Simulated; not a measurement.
# GeCl2 (model cell, started as rutile): from the cell to its phonons

Task: relax GeCl2 (model cell, started as rutile), then find its harmonic phonons.

Main program and level: unnamed code; DFT r2SCAN, scalar-relativistic, plane waves, PAW.

The structure was built from a prototype and need not be the compound's stable phase.

### 1. Set-up

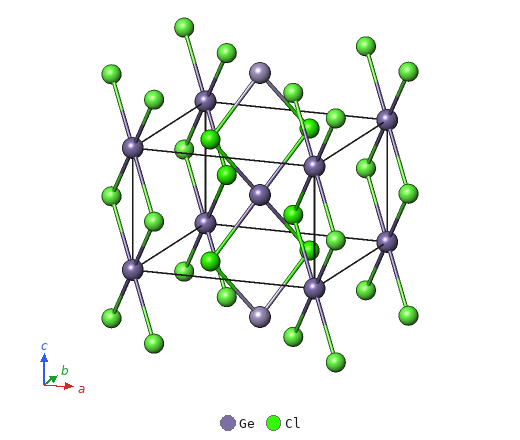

Start, viewed slightly off an axis; germanium purple, chlorine green. Some periodic images of atoms are drawn too.

### 2. Relaxation

Harmonic phonons are second derivatives at a point where the forces vanish, and they are wanted at zero stress, so atoms and cell are relaxed first.

input.yaml

```yaml
crystal:
  lattice:
    - [6.3143, 0.0, 0.0]
    - [0.0, 6.3143, 0.0]
    - [0.0, 0.0, 4.07272]
  atoms:
    - { symbol: Ge, position: [0.0, 0.0, 0.0] }
    - { symbol: Ge, position: [0.5, 0.5, 0.5] }
    - { symbol: Cl, position: [0.305, 0.305, 0.0] }
    - { symbol: Cl, position: [0.695, 0.695, 0.0] }
    - { symbol: Cl, position: [0.805, 0.195, 0.5] }
    - { symbol: Cl, position: [0.195, 0.805, 0.5] }
kpoints:
  mp_grid: { grid: [4, 4, 6] }
hamiltonian:
  xc: r2scan
scf:
  occupations: { method: gaussian, width: 0.02 }
output:
  forces: true
  stress: true
  eigenvalues: true
relax:
  adjacent_minimum: "off"
  f_tol: 0.005
  max_steps: 80
  cell: { stress_tol: 0.05 }
```

Command:

```console
$ dft run input.yaml --threads 8 --pin off --max-ram 14336MiB --backend cpu --events-out ev --progress --plain --runs-dir out
```

Numbers of over 12 decimals in the logs are rounded to 6 here.

Log:

```text
Engine: dft, aarch64-unknown-linux-gnu
Pseudopotentials: kind: paw
Pseudopotential: Ge, paw, valence charge 14, recommended cutoff 500 eV (meta_gga), Ge.paw
Pseudopotential: Cl, paw, valence charge 7, recommended cutoff 500 eV (meta_gga), Cl.paw
Functional definition: r2SCAN
  parameter k0 = 0.174
  parameter k1 = 0.065
  parameter a1 = 4.9479
  exchange = r2scan_x(k0 = k0, k1 = k1, a1 = a1)
  correlation = r2scan_c
Crystal: 6 atoms, lattice volume = 162.381 Å³
Basis set: ecut = 500 eV, 4147 PW (Γ), exchange–correlation on 192×192×120 points (64 copies of the dense FFT grid, shifted against one another)
Bands: 34, of which v1, the nominal top of the filled ones, is band 28 counted from 1 (27 counted from 0)
Symmetry: 16 space group operations
Space group: P42/mnm (ITA 136), of the structure as read, at distance tolerance 5.5e-5 Å
k-points: 24 of 96
Non-local potential: Ge, projectors of the file, l = 0: 2, l = 1: 2, l = 2: 3, l = 3: 1
Non-local potential: Cl, projectors of the file, l = 0: 2, l = 1: 2, l = 2: 2
PAW form: soft (Blöchl's): semilocal exchange-correlation on the pseudo side does not see the compensation charge
PAW frozen core: Ge, regenerated for the run's functional (the file was generated under x = pbe(κ = 0.804, μ = 0.219515), c = pbe(β = 0.066725))
PAW frozen core: Cl, regenerated for the run's functional (the file was generated under x = pbe(κ = 0.804, μ = 0.219515), c = pbe(β = 0.066725))
PAW one-centre angular grid: Ge, 590 points (default); XC on 160 Gauss nodes
PAW one-centre angular grid: Cl, 302 points (default); XC on 160 Gauss nodes
Initial density: superposition of atomic densities (neutral atoms: chi_scale 0, normalization atom), corrected by the library's trained network
Initial wavefunctions: pseudopotential atomic-orbital guess
Functional: x = r2scan, c = r2scan; τ floored in thin density (d = 2e-4 eV/Å³)
SCF iter   1: F=—  HF=-12944.666443 eV  |F-HF|=—  |Δ(HF+E_count)|=         —  Δρ=4.63e-3  dr2=1.80e-2  dr2_τ=7.36e-3  ethr=1.77e-3  ⟨swp⟩=6.8  Hψ=3438  notcnv=0
preconditioner: auto → Resta (q_TF=auto, 2.285 Å⁻¹)  ε∞=3.9  [insulator: Δε(μ)=2.515 eV  Ē_g=10.243 eV  σ=0.020 eV  W_gap=1.00  n_scr=38 (ndim 8)  ℏωp=17.5 eV  f_vac=0.117  D(μ)=0.00/eV (n_scr^D=0)  ε∞_Penn≈3.9]
SCF iter   2: F=—  HF=-12944.680017 eV  |F-HF|=—  |Δ(HF+E_count)|=   1.36e-2  Δρ=2.27e-3  dr2=6.62e-3  dr2_τ=1.26e-4  ethr=3.22e-5  ⟨swp⟩=2.0  Hψ=1785  notcnv=0  defer=39
SCF iter   3: F=—  HF=-12944.679890 eV  |F-HF|=—  |Δ(HF+E_count)|=   1.27e-4  Δρ=9.86e-4  dr2=1.28e-3  dr2_τ=2.85e-5  ethr=1.18e-5  ⟨swp⟩=2.2  Hψ=1098  notcnv=0  defer=39
SCF iter   4: F=—  HF=-12944.679905 eV  |F-HF|=—  |Δ(HF+E_count)|=   1.56e-5  Δρ=1.21e-4  dr2=1.47e-5  dr2_τ=8.97e-7  ethr=2.28e-6  ⟨swp⟩=2.0  Hψ=1113  notcnv=0  defer=39
SCF iter   5: F=—  HF=-12944.680004 eV  |F-HF|=—  |Δ(HF+E_count)|=   9.89e-5  Δρ=2.80e-5  dr2=2.18e-6  dr2_τ=2.16e-7  ethr=2.62e-8  ⟨swp⟩=2.1  Hψ=1229  notcnv=0  defer=39
SCF iter   6: F=—  HF=-12944.680005 eV  |F-HF|=—  |Δ(HF+E_count)|=   5.85e-7  Δρ=7.54e-6  dr2=1.73e-7  dr2_τ=8.01e-9  ethr=3.89e-9  ⟨swp⟩=2.0  Hψ=1121  notcnv=0  defer=39
SCF iter   7: F=-12944.680005 eV  HF=-12944.680005 eV  |F-HF|=1.06e-8  |Δ(HF+E_count)|=   1.25e-7  Δρ=2.66e-6  dr2=1.50e-8  dr2_τ=7.52e-10  ethr=1.79e-10  ⟨swp⟩=8.6  Hψ=3344  notcnv=0
SCF 1 converged in 7 iterations: F = -12944.680005 eV  dr2 = 1.50e-8
  greatest PAW one-centre occupation: 0.998 electrons in one spin orbital (limit 2), on the Ge atom at site 1 (counted from 0), in its partial waves of l = 2
relax step   1: F+E_penalty+E_count = -12944.68000475 eV  Δ(F+E_penalty+E_count) = +0.000e0 eV  max|allowed force component| = 1.143e-1 eV/Å  Δτ_max = 0.0000 Å  P = -0.889 GPa  Ω = 162.381 Å³  (7 SCF iters, dr2 threshold 1.00e-7 eV, accepted)
Crystal: 6 atoms, lattice volume = 157.306 Å³
Basis set: ecut = 500 eV, 4011 PW (Γ), exchange–correlation on 192×192×120 points (64 copies of the dense FFT grid, shifted against one another)
Initial density: handed on by an earlier stage of this run
Initial wavefunctions: those handed on with the density
iter 1 solved again at ethr=2.11e-5 eV; its pass at ethr=3.10e-3 eV (dr2=1.18e-2 eV) is discarded
SCF iter   1: F=—  HF=-12944.744859 eV  |F-HF|=—  |Δ(HF+E_count)|=         —  Δρ=2.81e-3  dr2=1.22e-2  dr2_τ=1.73e-1  ethr=2.11e-5  ⟨swp⟩=2.4  Hψ=4462  notcnv=0
preconditioner: auto → Resta (q_TF=auto, 2.297 Å⁻¹)  ε∞=3.9  [insulator: Δε(μ)=2.110 eV  Ē_g=10.363 eV  σ=0.020 eV  W_gap=1.00  n_scr=38 (ndim 8)  ℏωp=17.8 eV  f_vac=0.104  D(μ)=0.00/eV (n_scr^D=0)  ε∞_Penn≈3.9]
SCF iter   2: F=—  HF=-12944.715585 eV  |F-HF|=—  |Δ(HF+E_count)|=   2.93e-2  Δρ=1.35e-3  dr2=2.09e-3  dr2_τ=1.03e-4  ethr=2.11e-5  ⟨swp⟩=3.0  Hψ=1506  notcnv=0
SCF iter   3: F=—  HF=-12944.715630 eV  |F-HF|=—  |Δ(HF+E_count)|=   4.52e-5  Δρ=4.82e-4  dr2=3.87e-4  dr2_τ=1.25e-5  ethr=3.74e-6  ⟨swp⟩=2.2  Hψ=1493  notcnv=0
SCF iter   4: F=—  HF=-12944.715768 eV  |F-HF|=—  |Δ(HF+E_count)|=   1.39e-4  Δρ=1.23e-4  dr2=2.33e-5  dr2_τ=1.56e-6  ethr=6.92e-7  ⟨swp⟩=2.0  Hψ=1488  notcnv=0
SCF iter   5: F=—  HF=-12944.715790 eV  |F-HF|=—  |Δ(HF+E_count)|=   2.13e-5  Δρ=5.53e-5  dr2=3.53e-6  dr2_τ=1.24e-7  ethr=4.15e-8  ⟨swp⟩=2.0  Hψ=1488  notcnv=0
SCF iter   6: F=-12944.715793 eV  HF=-12944.715793 eV  |F-HF|=7.12e-8  |Δ(HF+E_count)|=   3.62e-6  Δρ=6.73e-6  dr2=6.39e-8  dr2_τ=6.35e-9  ethr=1.07e-9  ⟨swp⟩=7.0  Hψ=3418  notcnv=0
SCF 2 converged in 6 iterations: F = -12944.715793 eV  dr2 = 6.39e-8
relax step   2: F+E_penalty+E_count = -12944.71579326 eV  Δ(F+E_penalty+E_count) = -3.579e-2 eV  max|allowed force component| = 2.806e-2 eV/Å  Δτ_max = 0.0619 Å  P = +0.042 GPa  Ω = 157.306 Å³  energy of the carried Pulay correction = +7.144e-4 eV  (6 SCF iters, dr2 threshold 6.00e-7 eV, accepted)
Crystal: 6 atoms, lattice volume = 157.576 Å³
Basis set: ecut = 500 eV, 4027 PW (Γ), exchange–correlation on 192×192×120 points (64 copies of the dense FFT grid, shifted against one another)
iter 1 solved again at ethr=1.90e-7 eV; its pass at ethr=3.10e-3 eV (dr2=1.06e-4 eV) is discarded
SCF iter   1: F=—  HF=-12944.716184 eV  |F-HF|=—  |Δ(HF+E_count)|=         —  Δρ=2.80e-4  dr2=1.01e-4  dr2_τ=1.76e-3  ethr=1.90e-7  ⟨swp⟩=3.0  Hψ=4164  notcnv=0
preconditioner: auto → Resta (q_TF=auto, 2.296 Å⁻¹)  ε∞=3.9  [insulator: Δε(μ)=2.190 eV  Ē_g=10.404 eV  σ=0.020 eV  W_gap=1.00  n_scr=38 (ndim 8)  ℏωp=17.7 eV  f_vac=0.108  D(μ)=0.00/eV (n_scr^D=0)  ε∞_Penn≈3.9]
SCF iter   2: F=—  HF=-12944.716642 eV  |F-HF|=—  |Δ(HF+E_count)|=   4.58e-4  Δρ=1.34e-4  dr2=2.65e-5  dr2_τ=6.65e-7  ethr=1.81e-7  ⟨swp⟩=2.0  Hψ=1389  notcnv=0
SCF iter   3: F=—  HF=-12944.716706 eV  |F-HF|=—  |Δ(HF+E_count)|=   6.45e-5  Δρ=4.31e-5  dr2=2.22e-6  dr2_τ=2.17e-7  ethr=4.73e-8  ⟨swp⟩=2.0  Hψ=1152  notcnv=0
SCF iter   4: F=—  HF=-12944.716708 eV  |F-HF|=—  |Δ(HF+E_count)|=   1.47e-6  Δρ=2.10e-5  dr2=4.87e-7  dr2_τ=1.34e-8  ethr=3.96e-9  ⟨swp⟩=2.0  Hψ=1488  notcnv=0
SCF iter   5: F=-12944.716708 eV  HF=-12944.716708 eV  |F-HF|=9.21e-9  |Δ(HF+E_count)|=   5.37e-7  Δρ=6.14e-6  dr2=4.55e-8  dr2_τ=2.69e-9  ethr=1.00e-10  ⟨swp⟩=3.0  Hψ=3444  notcnv=0
SCF 3 converged in 5 iterations: F = -12944.716708 eV  dr2 = 4.55e-8
relax step   3: F+E_penalty+E_count = -12944.71670808 eV  Δ(F+E_penalty+E_count) = -9.148e-4 eV  max|allowed force component| = 3.465e-3 eV/Å  Δτ_max = 0.0059 Å  P = +0.013 GPa  Ω = 157.576 Å³  energy of the carried Pulay correction = +6.758e-4 eV  (5 SCF iters, dr2 threshold 5.60e-8 eV, accepted)
[...]
relax step   4: F+E_penalty+E_count = -12944.71684746 eV  Δ(F+E_penalty+E_count) = -1.394e-4 eV  max|allowed force component| = 9.830e-5 eV/Å  Δτ_max = 0.0004 Å  P = -0.011 GPa  Ω = 157.689 Å³  energy of the carried Pulay correction = +6.597e-4 eV  (5 SCF iters, dr2 threshold 1.10e-8 eV, accepted)
Initial wavefunctions: pseudopotential atomic-orbital guess (no wavefunctions were taken with the density)
iter 1 solved again at ethr=1.26e-7 eV; its pass at ethr=3.10e-3 eV (dr2=7.08e-5 eV) is discarded
SCF iter   1: F=—  HF=-12944.716166 eV  |F-HF|=—  |Δ(HF+E_count)|=         —  Δρ=3.79e-5  dr2=2.55e-7  dr2_τ=1.31e-6  ethr=1.26e-7  ⟨swp⟩=3.0  Hψ=5475  notcnv=0
preconditioner: auto → Resta (q_TF=auto, 2.296 Å⁻¹)  ε∞=3.9  [insulator: Δε(μ)=2.169 eV  Ē_g=10.400 eV  σ=0.020 eV  W_gap=1.00  n_scr=38 (ndim 8)  ℏωp=17.7 eV  f_vac=0.107  D(μ)=0.00/eV (n_scr^D=0)  ε∞_Penn≈3.9]
SCF iter   2: F=—  HF=-12944.716235 eV  |F-HF|=—  |Δ(HF+E_count)|=   6.88e-5  Δρ=2.07e-5  dr2=9.75e-8  dr2_τ=6.32e-8  ethr=4.55e-10  ⟨swp⟩=2.0  Hψ=1488  notcnv=0
SCF iter   3: F=—  HF=-12944.716235 eV  |F-HF|=—  |Δ(HF+E_count)|=   4.10e-7  Δρ=4.56e-6  dr2=5.44e-9  dr2_τ=3.42e-9  ethr=1.74e-10  ⟨swp⟩=2.0  Hψ=1248  notcnv=0
SCF iter   4: F=—  HF=-12944.716235 eV  |F-HF|=—  |Δ(HF+E_count)|=   1.74e-8  Δρ=5.02e-7  dr2=2.58e-10  dr2_τ=1.77e-11  ethr=9.71e-12  ⟨swp⟩=2.0  Hψ=1488  notcnv=0
SCF iter   5: F=-12944.716235 eV  HF=-12944.716235 eV  |F-HF|=2.36e-11  |Δ(HF+E_count)|=  2.29e-10  Δρ=1.09e-7  dr2=1.47e-11  dr2_τ=1.35e-12  ethr=1.00e-12  ⟨swp⟩=4.6  Hψ=2898  notcnv=0
SCF 5 converged in 5 iterations: F = -12944.716235 eV  dr2 = 1.47e-11
relax step   5: F+E_penalty+E_count = -12944.71623518 eV  Δ(F+E_penalty+E_count) = +6.123e-4 eV  max|allowed force component| = 7.272e-5 eV/Å  Δτ_max = 0.0000 Å  P = -0.014 GPa  Ω = 157.689 Å³  stress off target by 2.68e-2 GPa  SCF on the basis re-selected at this cell (its energy is not comparable with the rows above)  (5 SCF iters)
basis re-selected at this cell: Δ(F+E_penalty+E_count) = +6.123e-4 eV, ΔP = -0.002 GPa vs the last step (what re-selecting the basis moved, of the pressure what is left beyond the Pulay correction that the steps carried, after the strain that the cell walked since its last selection, with what the two solves' SCF thresholds leave and, on support functions, any second-order correction that the steps lacked; it is no m [...]
SCF converged after 5 iterations
Free energy (F): -12944.716235 eV
Harris-Foulkes:  -12944.716235 eV  (|F-HF|=2.36e-11)
Internal energy: -12944.716235 eV  (E = F + TS)
E sigma→0 (E₀):  -12944.716235 eV
Fermi energy:    4.407731 eV
--- Per-component energies (eV) ---
  E_band       = -546.031588
  E_kinetic    = 855.305437
  E_local      = -6642.793411  (includes V_loc(G=0)·N_el)
  E_nonlocal   = 937.980915
  E_hartree    = 2768.351616
  E_xc         = -551.033862
  E_vxc        = -669.924086  (∫ρ·V_xc dr)
  E_paw        = -6716.525290  (= ΣΔE_a)
  E_vpaw       = -599.489769  (= ΣTr[D̂ρ^β])
  E_aug_tail   = 0.000175  (compensation charges beyond the density's cutoff)
  E_vtau       = 36.185861  (kinetic-family band-sum trace: ∫τ·v_τ [+ j·A + Jᵃ·Aᵃ] dr)
  E_ewald      = -3593.284657
  E_core_change = -2.717159  (= ΣΔE_core)
  E_smearing   = -0.000000  (= −TS)
  E_closure    = -0.000000  (closes the sum)
  Σ components = -12944.716235   (vs F -12944.716235, Δ=0.00e0)
--- Forces (eV/Å), atoms counted from 1 ---
  atom   1  Ge     0.00000000    -0.00000000     0.00000000
  atom   2  Ge    -0.00000000    -0.00000000     0.00000000
  atom   3  Cl    -0.00007272    -0.00007272    -0.00000000
  atom   4  Cl     0.00007272     0.00007272     0.00000000
  atom   5  Cl    -0.00007272     0.00007272     0.00000000
  atom   6  Cl     0.00007272    -0.00007272     0.00000000
  max |Σ_I F_I| component: 4.34e-19 eV/Å
--- Stress (GPa, compression-positive) ---
       -0.007367      -0.000000       0.000000
       -0.000000      -0.007367      -0.000000
        0.000000      -0.000000      -0.026848
  P = ⅓ Tr σ = -0.0139 GPa (-0.139 kbar)
--- Band table (eV; the first three rows and the last of 24) ---
  k-point 0: bands = [... 24 lower, 1.2168, 1.2168, 1.6205, 3.1454, 5.6695, 5.6695, 6.3304, 8.2159, ... 2 higher]
  k-point 1: bands = [... 24 lower, 1.1709, 1.2952, 1.5107, 3.3235, 6.2976, 6.2976, 6.3860, 8.2480, ... 2 higher]
  k-point 2: bands = [... 24 lower, 0.9638, 1.1863, 1.7943, 3.0682, 6.9471, 7.1971, 7.1971, 8.2585, ... 2 higher]
  k-point 23: bands = [... 24 lower, 1.0403, 1.0403, 1.7803, 1.7803, 7.3975, 7.3975, 7.6098, 7.6098, ... 2 higher]
--- Relaxed structure (4 steps of the walk, 4 accepted, 1 SCFs on fresh bases) ---
  F+E_penalty+E_count = -12944.71623518 eV   max|allowed force component| = 7.272e-5 eV/Å   (the final SCF, on the basis selected at the relaxed cell)
  cell:  # Å, volume = 157.6887 Å³
    - [6.320593, 0, 0]
    - [0, 6.320593, 0]
    - [0, 0, 3.947163]
  atoms:
    - { symbol: Ge, position: [-1.6025878207451918e-19, 3.4627343983958643e-19, 0] }
    - { symbol: Ge, position: [0.5, 0.5, 0.500000] }
    - { symbol: Cl, position: [0.298692, 0.298692, 0] }
    - { symbol: Cl, position: [0.701308, 0.701308, 0] }
    - { symbol: Cl, position: [0.798692, 0.201308, 0.500000] }
    - { symbol: Cl, position: [0.201308, 0.798692, 0.500000] }
```

It took 19 s on 8 threads of Arm Neoverse N1, shared host; peak memory 1 GiB.

Relaxation path:

| step | energy less that of the first step (eV) | largest force component (eV/Å) | pressure (GPa) | volume (Å³) |
| --- | --- | --- | --- | --- |
| 1 | 0.0000 | 0.1143 | -0.89 | 162.38 |
| 2 | -0.0358 | 0.0281 | 0.04 | 157.31 |
| 3 | -0.0367 | 0.0035 | 0.01 | 157.58 |
| 4 | -0.0368 | 0.0001 | -0.01 | 157.69 |
| 5* | -0.0362 | 0.0001 | -0.01 | 157.69 |

Relaxation steps marked * repeat the geometry before them on a plane-wave basis chosen anew for their cell, so energy and pressure can jump there.

The run keeps the 16 symmetry operations that it works with, so distortions that break them were not tested.

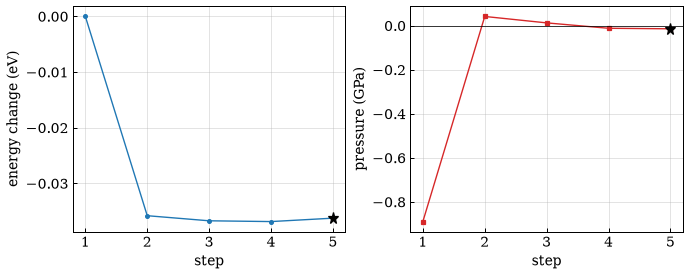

Energy and pressure along the relaxation. Stars mark steps on a basis chosen anew.

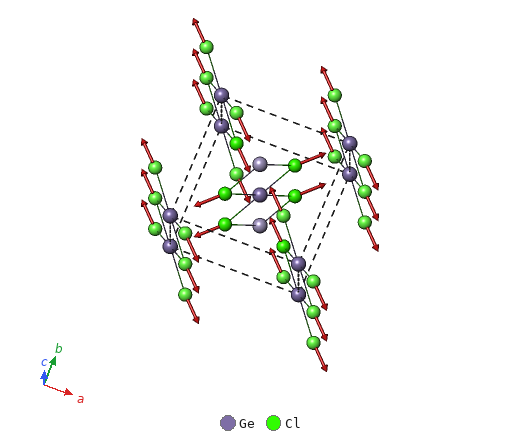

Displacements in the relaxation, exaggerated, measured against the changing cell; the longest in the cell stands for 0.06 Å. Some periodic images of atoms are drawn too.

| conventional cell, symmetrised | before | after | change |
| --- | --- | --- | --- |
| a (Å) | 6.314 | 6.321 | +0.1 % |
| b (Å) | 6.314 | 6.321 | +0.1 % |
| c (Å) | 4.073 | 3.947 | -3.1 % |
| volume (Å³/atom) | 27.06 | 26.28 | -2.9 % |

The atoms that moved most (Å, as changes of fractional coordinates times the final cell):

| atom | dx | dy | dz | length |
| --- | --- | --- | --- | --- |
| Cl4 | 0.040 | 0.040 | 0.000 | 0.056 |
| Cl3 | -0.040 | -0.040 | 0.000 | 0.056 |
| Cl6 | 0.040 | -0.040 | 0.000 | 0.056 |
| Cl5 | -0.040 | 0.040 | 0.000 | 0.056 |

Final coordinates:

```xyz
6
Lattice="6.3206 0.0000 0.0000 0.0000 6.3206 0.0000 0.0000 0.0000 3.9472" Properties=species:S:1:pos:R:3 pbc="T T T"
Ge    0.0000    0.0000    0.0000
Ge    3.1603    3.1603    1.9736
Cl    1.8879    1.8879    0.0000
Cl    4.4327    4.4327    0.0000
Cl    5.0482    1.2724    1.9736
Cl    1.2724    5.0482    1.9736
```

Numbers from this step:

| Item | Value |
| --- | --- |
| pressure | -0.01386 GPa |
| gap on the k-mesh | 2.169 eV |
| volume per atom | 26.28 Å³ |
| direct gap on mesh | 2.524 eV |

In this step the volume went from 27.06 to 26.28 Å³/atom.

### 3. Tight relaxation

Phonons need a cell at rest on their own settings, so the relaxation is repeated with tight tolerances on forces and stress on the k mesh and occupations of the first response run.

input.yaml

```yaml
crystal:
  lattice:
    - [6.3205931652, 0.0, 0.0]
    - [0.0, 6.3205931652, 0.0]
    - [0.0, 0.0, 3.9471626866]
  atoms:
    - { symbol: Ge, position: [0.0, 0.0, 0.0] }
    - { symbol: Ge, position: [0.5, 0.5, 0.5] }
    - { symbol: Cl, position: [0.2986924985, 0.2986924985, 0.0] }
    - { symbol: Cl, position: [0.7013075015, 0.7013075015, 0.0] }
    - { symbol: Cl, position: [0.7986924985, 0.2013075015, 0.5] }
    - { symbol: Cl, position: [0.2013075015, 0.7986924985, 0.5] }
kpoints:
  mp_grid: { grid: [4, 4, 8] }
hamiltonian:
  xc: r2scan
scf:
  occupations: { method: fixed }
output:
  forces: true
  stress: true
  eigenvalues: true
relax:
  adjacent_minimum: "off"
  f_tol: 0.001
  max_steps: 60
  cell: { stress_tol: 0.01 }
```

Log:

```text
[...]
Crystal: 6 atoms, lattice volume = 157.689 Å³
Basis set: ecut = 500 eV, 4059 PW (Γ), exchange–correlation on 192×192×120 points (64 copies of the dense FFT grid, shifted against one another)
Bands: 34, of which v1, the nominal top of the filled ones, is band 28 counted from 1 (27 counted from 0)
Symmetry: 16 space group operations
[...]
k-points: 30 of 128
[...]
cell:  # Å, volume = 157.6214 Å³
    - [6.320785, 0, 0.0]
    - [0, 6.320785, 0.0]
    - [0.0, 0.0, 3.945237]
  atoms:
    - { symbol: Ge, position: [0, 0, 0.0] }
    - { symbol: Ge, position: [0.5, 0.5, 0.500000] }
    - { symbol: Cl, position: [0.298644, 0.298644, 0.0] }
    - { symbol: Cl, position: [0.701356, 0.701356, 0.0] }
    - { symbol: Cl, position: [0.798644, 0.201356, 0.500000] }
    - { symbol: Cl, position: [0.201356, 0.798644, 0.500000] }
[key lines of the parts left out:]
SCF converged after 5 iterations
Free energy (F): -12944.716357 eV
Fermi energy:    3.298499 eV
P = ⅓ Tr σ = 0.0017 GPa (0.017 kbar)
```

It took 14 s on 8 threads; peak memory 1 GiB; 1.8 min of CPU time.

Little changed from the start: no atom moved by 0.005 Å and no cell edge by 0.1 %.

Numbers from this step:

* pressure: 0.001720 GPa
* gap on the k-mesh: 2.197 eV
* volume per atom: 26.27 Å³
* direct gap on mesh: 2.521 eV

The largest force component left is 0.22 meV/Å and the pressure is 0.002 GPa, within the tolerances set. The cell now holds 26.27 Å³/atom.

(Continued in part 2 of 2.)

[Logs are printed without paths, hosts, clocks, repeated set-up lines and the standing remarks that a program may print on its own settings, such as how far it seeks lower states.]

[Hosts, paths, dates, database ids (printed as entryN), source tags and the programs' standing remarks are cut or masked in the printed files.]
